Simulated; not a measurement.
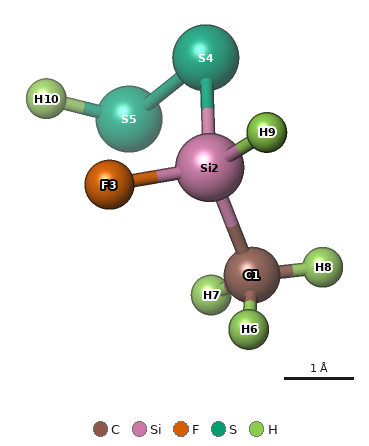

*The structure as given in the input (ball-and-stick view, seen at a tilt; atoms are numbered from 1 in the order of the input).*

## Single-point calculation, with input and output: CH₅FS₂Si

The run: single-point calculation of CH₅FS₂Si, multiplicity 2. Method and program: UKS r2SCAN-d4/6-31G*.

The geometry comes from this level: PBE0-D4/def2-TZVP.

Input
```yaml
crystal:
  periodic: [false, false, false]
  atoms:
    - {symbol: C, position_ang: [-0.829045, -0.496278, 1.057387]}
    - {symbol: Si, position_ang: [0.534973, -0.742770, -0.163231]}
    - {symbol: F, position_ang: [1.886630, -0.157673, 0.464160]}
    - {symbol: S, position_ang: [0.171891, 0.195593, -2.046834]}
    - {symbol: S, position_ang: [-0.201612, 2.116865, -1.381611]}
    - {symbol: H, position_ang: [-0.559840, -0.947558, 2.015656]}
    - {symbol: H, position_ang: [-1.019683, 0.566911, 1.214080]}
    - {symbol: H, position_ang: [-1.746373, -0.966129, 0.695762]}
    - {symbol: H, position_ang: [0.772903, -2.166096, -0.508714]}
    - {symbol: H, position_ang: [1.073255, 2.545935, -1.343656]}
basis:
  gaussian: {orbitals: "6-31G*", final_grid: {core_spheres: 8, valence_spheres: 7, degree: 23}, point_charges: [{charge: -1.00, position_ang: [5.642, 0.813, -0.113]}]}
magnetization: {spin_polarized: true, initial_magnetization: 1}
hamiltonian: {xc: {name: r2SCAN}, dispersion: d4}
accuracy: high
```

Machine: 4 threads of AMD EPYC, 23 GiB of memory available, shared host.

Command:
```bash
dft run in.yaml --threads 4 --pin off --events-out ev --progress --plain --max-ram 10444MiB
```

What the program printed
```
Error: a molecule whose nuclei and cores have a total charge of 66 cannot have a net charge of 0 together with 1 unpaired electrons
```

What the run reported

```json
{"quantity": "outcome", "value": "refused by the program"}
```

Diagnosis

This input holds a deliberate fault: the charge and multiplicity don't fit the number of electrons. The program refused the input: “a molecule whose nuclei and cores have a total charge of 66 cannot have a net charge of 0 together with 1 unpaired electrons”

Cost: the run behind this (10 atoms in its input) lasted 0.05 s of wall time on 4 threads of AMD EPYC 7B13. The machine was shared, and the program was a development build.
